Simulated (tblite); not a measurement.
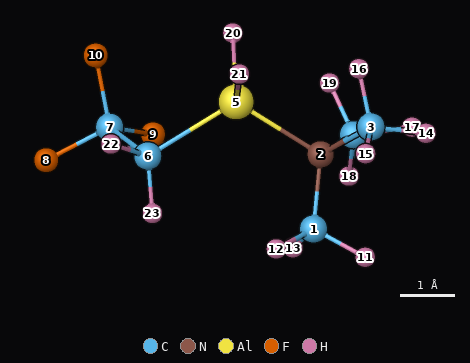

**Figure 1.** The structure as given in the input (ball-and-stick view, seen at a tilt; atoms are numbered from 1 in the order of the input). Sticks mark near contacts. Bond lengths as drawn: Al–C 1.96 Å, Al–H 1.60 to 1.61 Å, Al–N 1.90 Å, C–C 1.54 Å, C–F 1.37 to 1.39 Å, C–H 1.08 to 1.13 Å and C–N 1.41 to 1.47 Å.

# Run report: C₅H₁₃AlF₃N, geometry relaxation

System: C₅H₁₃AlF₃N, SMILES C[N+](C)(C)[AlH2-][CH2]C(F)(F)F.
Method: GFN2-xTB geometry optimisation, gas phase (tblite 0.8.0).

It belongs to a series of runs on one base structure; here: H on Al replaced by CH2CF3.

## Input
```
{"job": {"kind": "relax", "xc": "GFN2-xTB", "basis": "xTB"}, "charge": 0, "multiplicity": 1}
C     -1.077600     1.021600    -1.098000
N     -1.099800     0.014500    -0.107300
C     -2.197500     0.137600     0.859400
C     -1.396500    -1.245300    -0.792700
Al     0.452100    -0.110300     0.987800
C      2.032400     0.820000     0.298700
C      3.044600    -0.260600    -0.110400
F      4.208400     0.263500    -0.596700
F      2.480800    -1.104400    -1.064500
F      3.357100    -1.002700     1.026200
H     -2.112800     1.333100    -1.427100
H     -0.589100     1.947300    -0.768800
H     -0.518500     0.680600    -1.990000
H     -3.133900    -0.251500     0.410800
H     -2.351800     1.177800     1.186700
H     -1.906200    -0.530600     1.712200
H     -2.498900    -1.452700    -0.674600
H     -1.212600    -1.194900    -1.856400
H     -0.822800    -2.023700    -0.250200
H      0.817300    -1.646500     1.265000
H      0.100900     0.554800     2.415000
H      2.537600     1.402100     1.128300
H      1.881900     1.497300    -0.543200
```

The first line tells a small driver script what to run in tblite; the rest is the geometry in Å.

Launch command:
```bash
OMP_NUM_THREADS=1 python <driver script> task.json out
```

## The program's output
```
step      E/eV     max force
  0    -966.73691    2.971
  1    -967.17005    1.975
  2    -967.39781    0.768
  3    -967.46761    0.610
  4    -967.55575    0.491
  5    -967.59546    0.398
  6    -967.63670    0.537
  7    -967.66693    0.397
  8    -967.68894    0.260
  9    -967.70271    0.283
 10    -967.71726    0.391
 11    -967.73513    0.380
 12    -967.75225    0.375
 13    -967.76425    0.232
 14    -967.77247    0.237
 15    -967.77945    0.229
 16    -967.78568    0.164
 17    -967.79113    0.144
 18    -967.79633    0.199
 19    -967.80288    0.266
 20    -967.81264    0.347
 21    -967.82623    0.395
 22    -967.84124    0.321
 23    -967.85473    0.243
 24    -967.86457    0.217
 25    -967.87232    0.281
 26    -967.88095    0.274
 27    -967.89112    0.253
 28    -967.90275    0.250
 29    -967.91347    0.256
 30    -967.92009    0.296
 31    -967.92787    0.285
 32    -967.93436    0.139
 33    -967.93881    0.113
 34    -967.94105    0.097
 35    -967.94352    0.097
 36    -967.94550    0.105
 37    -967.94744    0.099
 38    -967.94914    0.088
 39    -967.95069    0.080
 40    -967.95231    0.091
 41    -967.95437    0.120
 42    -967.95710    0.120
 43    -967.96054    0.129
 44    -967.96428    0.155
 45    -967.96772    0.136
 46    -967.97067    0.145
 47    -967.97333    0.121
 48    -967.97594    0.117
 49    -967.97874    0.118
 50    -967.98191    0.150
 51    -967.98550    0.166
 52    -967.98930    0.185
 53    -967.99341    0.127
 54    -967.99733    0.109
 55    -968.00028    0.141
 56    -968.00480    0.148
 57    -968.00855    0.138
 58    -968.01118    0.117
 59    -968.01278    0.104
 60    -968.01431    0.096
 61    -968.01654    0.086
 62    -968.01840    0.083
 63    -968.02015    0.099
 64    -968.02191    0.105
 65    -968.02428    0.116
 66    -968.02816    0.146
 67    -968.03337    0.162
 68    -968.03928    0.174
 69    -968.04504    0.180
 70    -968.05033    0.183
 71    -968.05421    0.282
 72    -968.06242    0.216
 73    -968.07255    0.219
 74    -968.09234    0.409
 75    -968.09761    0.152
 76    -968.10531    0.181
 77    -968.11179    0.378
 78    -968.11617    0.240
 79    -968.12151    0.163
 80    -968.12741    0.174
 81    -968.13121    0.129
 82    -968.13489    0.121
 83    -968.13826    0.158
 84    -968.13985    0.139
 85    -968.14257    0.119
 86    -968.14566    0.128
 87    -968.14952    0.154
 88    -968.15407    0.186
 89    -968.15876    0.158
 90    -968.16314    0.167
 91    -968.16731    0.133
 92    -968.17028    0.128
 93    -968.17304    0.151
 94    -968.17634    0.162
 95    -968.18031    0.115
 96    -968.18571    0.122
 97    -968.18876    0.114
 98    -968.19223    0.125
 99    -968.19453    0.078
100    -968.19637    0.086
101    -968.19758    0.060
102    -968.19856    0.091
103    -968.19951    0.066
104    -968.20074    0.073
105    -968.20176    0.079
106    -968.20286    0.062
107    -968.20355    0.050
108    -968.20421    0.059
109    -968.20504    0.072
110    -968.20594    0.072
111    -968.20673    0.062
112    -968.20739    0.057
113    -968.20808    0.046
114    -968.20893    0.049
115    -968.20974    0.052
116    -968.21034    0.045
117    -968.21081    0.047
118    -968.21129    0.051
119    -968.21174    0.050
120    -968.21210    0.038
121    -968.21238    0.043
122    -968.21267    0.043
123    -968.21303    0.047
124    -968.21343    0.041
125    -968.21383    0.040
126    -968.21425    0.051
127    -968.21469    0.055
128    -968.21514    0.047
129    -968.21553    0.041
130    -968.21586    0.034
131    -968.21618    0.047
132    -968.21653    0.056
133    -968.21693    0.053
134    -968.21734    0.058
135    -968.21772    0.050
136    -968.21812    0.048
137    -968.21857    0.042
138    -968.21905    0.050
139    -968.21949    0.050
140    -968.21992    0.034
141    -968.22020    0.030
142    -968.22039    0.032
143    -968.22056    0.026
144    -968.22074    0.029
145    -968.22093    0.028
146    -968.22108    0.023
147    -968.22120    0.026
148    -968.22131    0.021
149    -968.22144    0.023
150    -968.22155    0.018
151    -968.22161    0.014
152    -968.22166    0.014
153    -968.22173    0.018
154    -968.22184    0.024
155    -968.22198    0.021
156    -968.22213    0.024
157    -968.22227    0.024
158    -968.22240    0.023
159    -968.22253    0.024
160    -968.22265    0.020
161    -968.22273    0.021
162    -968.22280    0.020
163    -968.22288    0.023
164    -968.22298    0.024
165    -968.22308    0.021
166    -968.22317    0.023
167    -968.22328    0.030
168    -968.22337    0.025
169    -968.22345    0.016
170    -968.22352    0.014
171    -968.22357    0.016
172    -968.22361    0.013
173    -968.22364    0.011
174    -968.22366    0.012
175    -968.22369    0.013
176    -968.22371    0.015
177    -968.22374    0.011
178    -968.22376    0.010
179    -968.22377    0.009
```

## Trajectory as extended XYZ (Å, eV, eV/Å), 5 of the 180 frames kept, from step=0 to step=179
```
23
Properties=species:S:1:pos:R:3:forces:R:3 step=0 energy=-966.73691
C    -1.0776    1.0216   -1.0980   -0.7080   2.0260  -1.5580
N    -1.0998    0.0145   -0.1073   -1.6320  -1.0040  -0.4510
C    -2.1975    0.1376    0.8594    0.0580  -0.0010   0.5400
C    -1.3965   -1.2453   -0.7927   -0.7900  -0.9700   0.7030
Al    0.4521   -0.1103    0.9878    1.1770  -1.0440   2.5200
C     2.0324    0.8200    0.2987    1.3930   0.1750  -0.2110
C     3.0446   -0.2606   -0.1104   -1.0890   0.5090   1.0180
F     4.2084    0.2635   -0.5967   -0.7370  -0.9330   0.1460
F     2.4808   -1.1044   -1.0645    1.0910   0.7650   1.0900
F     3.3571   -1.0027    1.0262   -0.0340   0.5590  -1.8240
H    -2.1128    1.3331   -1.4271    0.7170  -0.4110   0.1450
H    -0.5891    1.9473   -0.7688    0.0050  -0.1100   0.3050
H    -0.5185    0.6806   -1.9900   -0.1840   0.2040   0.4160
H    -3.1339   -0.2515    0.4108    0.2250   0.5590   0.4460
H    -2.3518    1.1778    1.1867    0.2920  -0.4560   0.0940
H    -1.9062   -0.5306    1.7122   -0.3950   0.7360  -0.4430
H    -2.4989   -1.4527   -0.6746    1.0740  -0.3050  -0.4060
H    -1.2126   -1.1949   -1.8564    0.4720  -0.2910  -0.0310
H    -0.8228   -2.0237   -0.2502   -0.2240   0.0290  -0.6060
H     0.8173   -1.6465    1.2650   -0.5550   0.1480  -0.3990
H     0.1009    0.5548    2.4150   -0.1500   0.0850  -0.4760
H     2.5376    1.4021    1.1283   -0.4820  -0.4630  -0.8190
H     1.8819    1.4973   -0.5432    0.4740   0.1920  -0.1970
23
Properties=species:S:1:pos:R:3:forces:R:3 step=45 energy=-967.96772
C    -1.1485    1.0692   -1.0279    0.0070   0.0490   0.0360
N    -1.1056   -0.0612   -0.1121    0.0440  -0.0270  -0.0090
C    -2.1061    0.0643    0.9330    0.0200  -0.0010  -0.0200
C    -1.3183   -1.2956   -0.8565   -0.0010  -0.0290  -0.0130
Al    0.5914   -0.1336    1.1164    0.0550   0.0110  -0.1180
C     1.9800    0.9757    0.0531   -0.1180   0.0370  -0.0260
C     2.8630   -0.2048   -0.0594   -0.0310   0.0020   0.0720
F     4.1218   -0.0181   -0.5155   -0.0330   0.0050   0.0050
F     2.3260   -1.1452   -0.8710    0.0620  -0.0130   0.0350
F     3.0006   -0.8020    1.1490    0.0130  -0.0700   0.0510
H    -2.1240    1.1598   -1.5154   -0.0270  -0.0190  -0.0010
H    -0.9353    1.9868   -0.4846    0.0130   0.0830   0.1070
H    -0.3751    0.9368   -1.7823   -0.0480   0.0030  -0.0610
H    -3.1218    0.1274    0.5300    0.0140   0.0120   0.0050
H    -1.8838    0.9480    1.5295   -0.0620   0.0180  -0.0170
H    -2.0277   -0.8057    1.5858   -0.0020   0.0420   0.0300
H    -2.3068   -1.3175   -1.3269    0.0200   0.0410  -0.0090
H    -0.5459   -1.3866   -1.6192   -0.0100  -0.0480   0.0130
H    -1.2291   -2.1378   -0.1722    0.0150  -0.0300  -0.0350
H     0.5438   -1.6858    1.1880    0.0640  -0.0650   0.0390
H     0.3901    0.6154    2.4619   -0.0090   0.0160   0.0000
H     2.4709    1.6844    0.7340    0.0230  -0.0440  -0.0470
H     1.9359    1.4531   -0.9278   -0.0080   0.0290  -0.0380
23
Properties=species:S:1:pos:R:3:forces:R:3 step=90 energy=-968.16314
C    -1.3177    1.3072   -0.7069    0.0410  -0.0440  -0.0310
N    -1.1665    0.0173   -0.0509    0.0670  -0.0170   0.0580
C    -2.1203   -0.0962    1.0373   -0.0050  -0.0040  -0.0070
C    -1.3155   -1.0760   -1.0049    0.0150   0.0730   0.0030
Al    0.6377   -0.2203    0.8598   -0.0260   0.1050  -0.0160
C     1.9633    0.4821   -0.5456   -0.0320   0.0020  -0.0560
C     3.0220   -0.2475    0.1899    0.0070   0.0260  -0.0380
F     4.2213    0.3512    0.3170    0.0290   0.0120  -0.0120
F     3.2676   -1.4620   -0.3120    0.0190  -0.0340   0.0820
F     2.6212   -0.4726    1.4932    0.0680   0.0260   0.0320
H    -2.3614    1.4893   -0.9792   -0.0130   0.0530  -0.0140
H    -0.9681    2.0958   -0.0370   -0.0410  -0.0810  -0.0020
H    -0.7053    1.3224   -1.6041    0.0650   0.0410  -0.0590
H    -3.1458   -0.2230    0.6763    0.0220  -0.0180  -0.0040
H    -2.0665    0.8039    1.6467    0.0180  -0.0540   0.0240
H    -1.8384   -0.9440    1.6623   -0.0270   0.0010  -0.0290
H    -2.1724   -0.9253   -1.6627   -0.1630  -0.0240   0.0260
H    -0.4147   -1.1362   -1.6181    0.0570   0.0190   0.0170
H    -1.4200   -2.0173   -0.4680   -0.0040   0.0530  -0.0060
H     0.5082   -1.7508    1.0933   -0.0290  -0.1090   0.0350
H     0.5048    0.8612    1.9861   -0.0550  -0.0300   0.0080
H     2.1181    1.5541   -0.3515    0.0540  -0.0500  -0.0320
H     2.1435    0.3137   -1.6110   -0.0700   0.0560   0.0210
23
Properties=species:S:1:pos:R:3:forces:R:3 step=134 energy=-968.21734
C    -1.2810    1.3371   -0.6385   -0.0020   0.0020  -0.0030
N    -1.1523    0.0089   -0.0619    0.0050  -0.0030  -0.0200
C    -2.1126   -0.1711    1.0099   -0.0050  -0.0080  -0.0230
C    -1.3357   -1.0170   -1.0756    0.0040   0.0030  -0.0130
Al    0.6331   -0.1851    0.8851    0.0000   0.0160   0.0340
C     1.9483    0.3481   -0.6084   -0.0310   0.0170  -0.0110
C     3.0270   -0.2131    0.2395   -0.0250   0.0130  -0.0040
F     4.2235    0.4046    0.2096    0.0180  -0.0030   0.0110
F     3.2718   -1.5056    0.0168    0.0180  -0.0540  -0.0090
F     2.6463   -0.1567    1.5677    0.0290  -0.0070   0.0080
H    -2.3032    1.5370   -0.9748   -0.0010  -0.0060   0.0010
H    -0.9974    2.0711    0.1165    0.0010   0.0020  -0.0090
H    -0.5985    1.4230   -1.4826   -0.0080   0.0480   0.0060
H    -3.1418   -0.1344    0.6409   -0.0200  -0.0020   0.0200
H    -1.9642    0.6079    1.7548   -0.0020  -0.0250  -0.0030
H    -1.9298   -1.1335    1.4851   -0.0030   0.0070   0.0140
H    -2.3461   -0.9895   -1.4953   -0.0030  -0.0140  -0.0110
H    -0.6086   -0.8695   -1.8724    0.0100   0.0070  -0.0160
H    -1.1543   -1.9936   -0.6293   -0.0060  -0.0140   0.0340
H     0.5422   -1.7042    1.2451    0.0140   0.0210  -0.0070
H     0.4196    0.9517    1.9441    0.0010   0.0080  -0.0120
H     2.1136    1.4333   -0.6408    0.0070   0.0100   0.0120
H     2.0951   -0.0225   -1.6255    0.0000  -0.0190   0.0000
23
Properties=species:S:1:pos:R:3:forces:R:3 step=179 energy=-968.22377
C    -1.3421    1.3645   -0.6105    0.0000  -0.0010   0.0000
N    -1.1533    0.0306   -0.0635   -0.0030   0.0000  -0.0010
C    -2.1097   -0.2140    0.9999    0.0040   0.0000   0.0000
C    -1.2841   -0.9850   -1.0965   -0.0010  -0.0020   0.0000
Al    0.6352   -0.1170    0.8952   -0.0020   0.0000   0.0010
C     1.9586    0.3202   -0.6208    0.0000  -0.0010   0.0040
C     3.0191   -0.2598    0.2388    0.0020  -0.0060   0.0010
F     4.2550    0.2703    0.1448   -0.0020   0.0000   0.0030
F     3.1732   -1.5786    0.0889   -0.0020   0.0000  -0.0040
F     2.6774   -0.0980    1.5666   -0.0020   0.0020   0.0030
H    -2.3623    1.5084   -0.9806    0.0080   0.0030  -0.0010
H    -1.1343    2.0935    0.1727   -0.0030  -0.0040  -0.0020
H    -0.6354    1.5235   -1.4238   -0.0020   0.0010  -0.0010
H    -3.1424   -0.1658    0.6413    0.0030  -0.0010   0.0000
H    -1.9620    0.5257    1.7840   -0.0010   0.0020   0.0020
H    -1.9191   -1.1969    1.4268    0.0000  -0.0010   0.0050
H    -2.2971   -1.0102   -1.5111    0.0060  -0.0030   0.0000
H    -0.5715   -0.7825   -1.8948   -0.0050   0.0030   0.0000
H    -1.0456   -1.9566   -0.6630    0.0030   0.0030  -0.0010
H     0.5443   -1.6153    1.3283   -0.0010   0.0020  -0.0030
H     0.4354    1.0674    1.8999    0.0020   0.0000  -0.0010
H     2.1727    1.3952   -0.6877    0.0010   0.0040  -0.0030
H     2.0832   -0.0925   -1.6248   -0.0040   0.0000  -0.0010
```

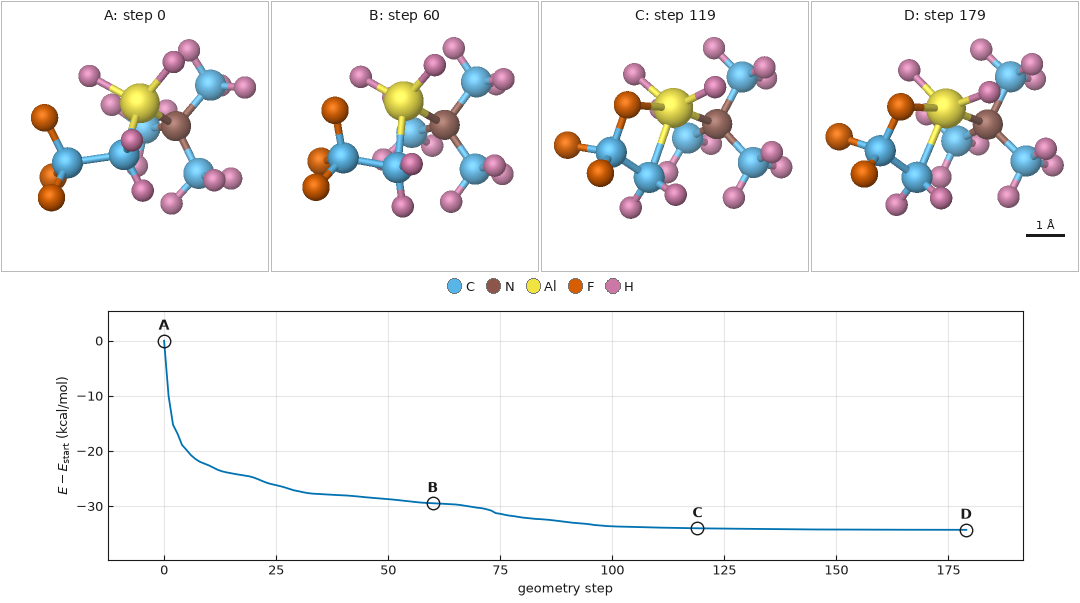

**Figure 2.** Frames of the relaxation (ball-and-stick view, seen at a tilt) above the curves, on which the letters mark them (steps are counted from 0).

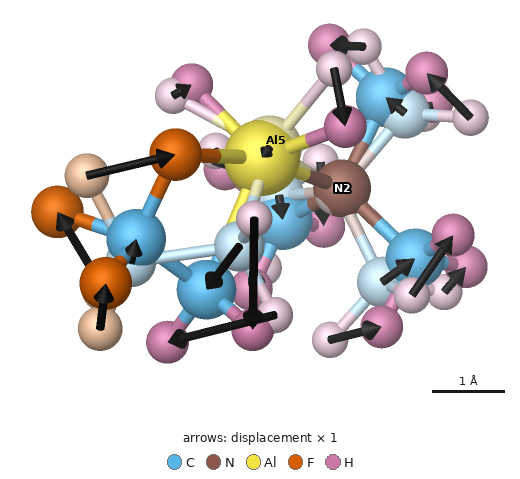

**Figure 3.** Start (faint) and end (solid) with the displacements as black arrows, at true length (ball-and-stick view, seen at a tilt). The two geometries are laid on each other by the best rigid fit. After 179 geometry steps the energy has fallen by 34.3 kcal/mol. The largest force component goes from 2.5 to 0.008 eV/Å. The largest move after the best rigid fit is that of H23, 1.98 Å. By element the largest moves are H 1.98 Å, F 1.48 Å, C 1.07 Å, Al 0.20 Å, N 0.07 Å. Distances before and after: Al5–F10 3.039 → 2.150 Å, N2–Al5 1.903 → 2.035 Å, Al5–C6 1.959 → 2.059 Å, C7–F9 1.393 → 1.336 Å. Among the angles that change: Al5–C6–C7 106.9° → 87.1°, H20–Al5–H21 107.0° → 122.7°, Al5–C6–H23 117.1° → 132.0°. (Atoms are counted from 1 in the order of the input.)

## Summary

- outcome: converged
- total energy: −968.2238 eV
- hardware: 1 CPU thread, shared host
- wall time: 4.7 s
- peak memory: 0.18 GiB

Hardware used: one thread of Intel Xeon at 2.5 GHz. The machine was shared with other jobs.
